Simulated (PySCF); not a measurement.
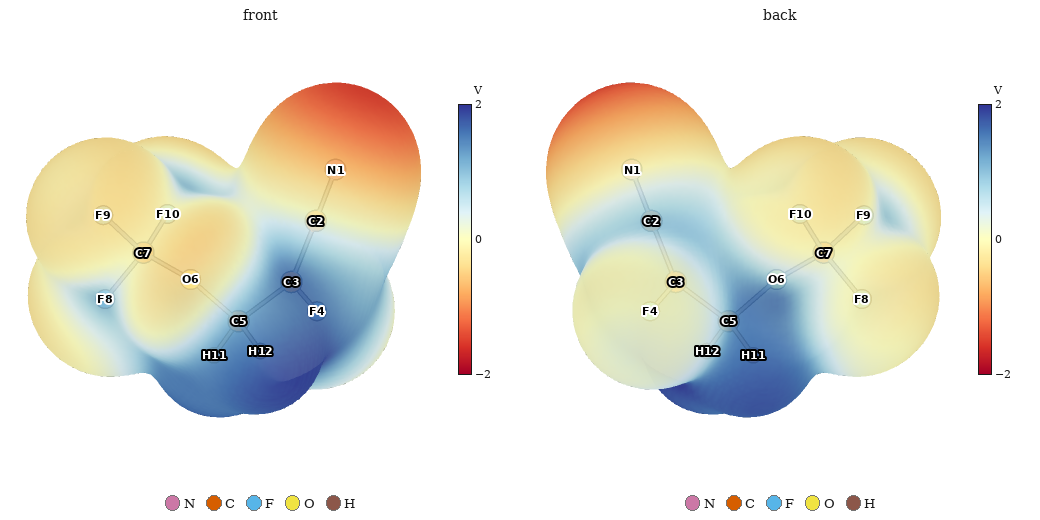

C₄H₂F₄NO (SMILES N#C[C](F)COC(F)(F)F) (doublet). The molecular electrostatic potential painted on the density surface at 0.002 e/bohr³, seen from the front and from behind; red is negative and blue positive.

Geometry: GFN2-xTB.

Computed with PySCF, UKS B3LYP, pcH-1 on C F H N O, non-relativistic, mean-field spin-orbit, GIAO.

```yaml
atoms:
  - { symbol: N, position_ang: [-1.9263, 2.3651, 0.0989] }
  - { symbol: C, position_ang: [-1.7111, 1.2288, 0.0514] }
  - { symbol: C, position_ang: [-1.4307, -0.1119, -0.0251] }
  - { symbol: F, position_ang: [-2.2638, -0.9955, 0.5330] }
  - { symbol: C, position_ang: [-0.2589, -0.6993, -0.7404] }
  - { symbol: O, position_ang: [0.8911, 0.1507, -0.7158] }
  - { symbol: C, position_ang: [1.5962, 0.1465, 0.4089] }
  - { symbol: F, position_ang: [2.0973, -1.0670, 0.7035] }
  - { symbol: F, position_ang: [2.6142, 0.9783, 0.2936] }
  - { symbol: F, position_ang: [0.8946, 0.5083, 1.4939] }
  - { symbol: H, position_ang: [-0.0321, -1.6864, -0.3159] }
  - { symbol: H, position_ang: [-0.4693, -0.8183, -1.8122] }
```

**Which sites attract a positive test charge, and which a negative one?**

A positive charge is drawn to the negative regions and a negative charge to the positive ones. The most negative region (about −1.5 V) lies over N1, the most positive (about +1.9 V) over C3, C5 and H12. N1 is a likely acceptor of a hydrogen bond.

Time and hardware: the PySCF run behind this (12 atoms in its input) took 77 s of wall time on one thread of Arm Neoverse V1, with a peak memory of 1 GiB. The host was shared with other jobs.
